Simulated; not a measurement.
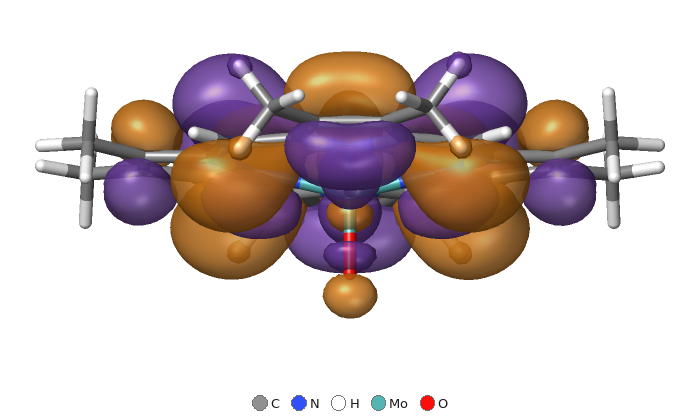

Figure. C28H28MoN4O (MoO octamethylporphyrin) (triplet). The HOMO−1 (β) at ±0.04 Å⁻³ᐟ² (orange and purple are the two phases), seen from one side.

Geometry: PBE-D4/def2-SVP; core potentials replace the inner electrons of Mo.

All numbers below come from UKS PBE0-D4/def2-SVP.

The calculation's input:

```
crystal:
  periodic: [false, false, false]
  atoms:
    - {symbol: C, position_ang: [-2.672139, 4.999855, -0.121897]}
    - {symbol: C, position_ang: [-1.523459, 4.049241, -0.021004]}
    - {symbol: C, position_ang: [-0.170059, 4.322822, -0.017470]}
    - {symbol: C, position_ang: [0.519046, 5.645494, -0.112782]}
    - {symbol: C, position_ang: [0.520755, 3.046909, 0.079130]}
    - {symbol: C, position_ang: [1.896796, 2.885468, 0.053231]}
    - {symbol: C, position_ang: [2.591954, 1.660162, 0.040902]}
    - {symbol: N, position_ang: [1.992076, 0.402517, 0.081481]}
    - {symbol: C, position_ang: [3.033040, -0.523063, 0.038203]}
    - {symbol: C, position_ang: [2.868813, -1.922345, 0.048476]}
    - {symbol: C, position_ang: [1.663270, -2.605186, 0.076824]}
    - {symbol: N, position_ang: [0.405356, -2.008105, 0.161960]}
    - {symbol: C, position_ang: [-0.522196, -3.047302, 0.079991]}
    - {symbol: C, position_ang: [-1.898297, -2.885753, 0.055595]}
    - {symbol: C, position_ang: [-2.593125, -1.660275, 0.045059]}
    - {symbol: N, position_ang: [-1.993642, -0.402745, 0.084691]}
    - {symbol: C, position_ang: [-3.034272, 0.522829, 0.042050]}
    - {symbol: C, position_ang: [-2.870376, 1.922140, 0.049091]}
    - {symbol: C, position_ang: [-1.664769, 2.605067, 0.074974]}
    - {symbol: N, position_ang: [-0.406955, 2.007842, 0.160713]}
    - {symbol: C, position_ang: [-4.294869, -0.153976, -0.028427]}
    - {symbol: C, position_ang: [-5.627086, 0.523925, -0.093618]}
    - {symbol: C, position_ang: [-4.017438, -1.526224, -0.026943]}
    - {symbol: C, position_ang: [-4.982247, -2.668278, -0.086974]}
    - {symbol: C, position_ang: [0.168798, -4.323094, -0.016213]}
    - {symbol: C, position_ang: [-0.520438, -5.645614, -0.113059]}
    - {symbol: C, position_ang: [1.522181, -4.049494, -0.018578]}
    - {symbol: C, position_ang: [2.670915, -5.000375, -0.116018]}
    - {symbol: C, position_ang: [4.293384, 0.153655, -0.033743]}
    - {symbol: C, position_ang: [5.625505, -0.524294, -0.100339]}
    - {symbol: C, position_ang: [4.016028, 1.525966, -0.031878]}
    - {symbol: C, position_ang: [4.980813, 2.667929, -0.094345]}
    - {symbol: H, position_ang: [-2.329756, 6.050822, -0.177071]}
    - {symbol: H, position_ang: [-3.288629, 4.800763, -1.024266]}
    - {symbol: H, position_ang: [-3.350353, 4.914145, 0.753594]}
    - {symbol: H, position_ang: [1.184215, 5.821539, 0.759032]}
    - {symbol: H, position_ang: [1.157195, 5.709868, -1.019820]}
    - {symbol: H, position_ang: [-0.204946, 6.481474, -0.154145]}
    - {symbol: H, position_ang: [2.506852, 3.797070, -0.000176]}
    - {symbol: H, position_ang: [3.784829, -2.525424, -0.007504]}
    - {symbol: H, position_ang: [-2.508948, -3.796952, 0.002674]}
    - {symbol: H, position_ang: [-3.786795, 2.524574, -0.006714]}
    - {symbol: H, position_ang: [-6.455655, -0.209914, -0.109197]}
    - {symbol: H, position_ang: [-5.794047, 1.191673, 0.778039]}
    - {symbol: H, position_ang: [-5.726819, 1.153256, -1.003978]}
    - {symbol: H, position_ang: [-6.029117, -2.312794, -0.142869]}
    - {symbol: H, position_ang: [-4.805225, -3.312929, -0.974265]}
    - {symbol: H, position_ang: [-4.903276, -3.323341, 0.806671]}
    - {symbol: H, position_ang: [0.203419, -6.481202, -0.163839]}
    - {symbol: H, position_ang: [-1.164757, -5.705317, -1.015948]}
    - {symbol: H, position_ang: [-1.179575, -5.826515, 0.762379]}
    - {symbol: H, position_ang: [3.293863, -4.798215, -1.013197]}
    - {symbol: H, position_ang: [3.342941, -4.918572, 0.764619]}
    - {symbol: H, position_ang: [2.328201, -6.050911, -0.177601]}
    - {symbol: H, position_ang: [5.725237, -1.151642, -1.011987]}
    - {symbol: H, position_ang: [5.792049, -1.193964, 0.769883]}
    - {symbol: H, position_ang: [6.454287, 0.209375, -0.114259]}
    - {symbol: H, position_ang: [4.886701, 3.336671, 0.787440]}
    - {symbol: H, position_ang: [6.028663, 2.312720, -0.127640]}
    - {symbol: H, position_ang: [4.817729, 3.298549, -0.994345]}
    - {symbol: Mo, position_ang: [-0.000403, 0.000104, 0.628977]}
    - {symbol: O, position_ang: [0.001856, 0.001592, 2.317528]}
basis:
  gaussian: {orbitals: def2-SVP, fitting: {mean_field: def2-universal-jkfit}, initial_orbitals: start.molden}
magnetization: {spin_polarized: true, initial_magnetization: 2}
hamiltonian: {xc: pbe0, dispersion: d4}
scf: {omitted_lower_state_checks: [starts]}
output: {orbitals: {seedname: orbitals}}
```

Run with:

```sh
dft run in.yaml --threads 2 --pin off --events-out ev --progress --plain --max-ram 22528MiB --backend cuda --devices 0, --max-vram 18GiB
```

> What is the character of this orbital?

No atom holds more than about 15 % of it (Hirshfeld); by element the shares are C 80 %, N 10 % and H 5 %. Its energy is −5.59 eV.

Time and hardware: the PBE0-D4/def2-SVP single point behind this (62 atoms in its input) took 8.6 s of wall time on one NVIDIA H100 GPU, with 2 threads of AMD EPYC 7R13. The host and GPU were shared, so the time is rough. The program was a development build.
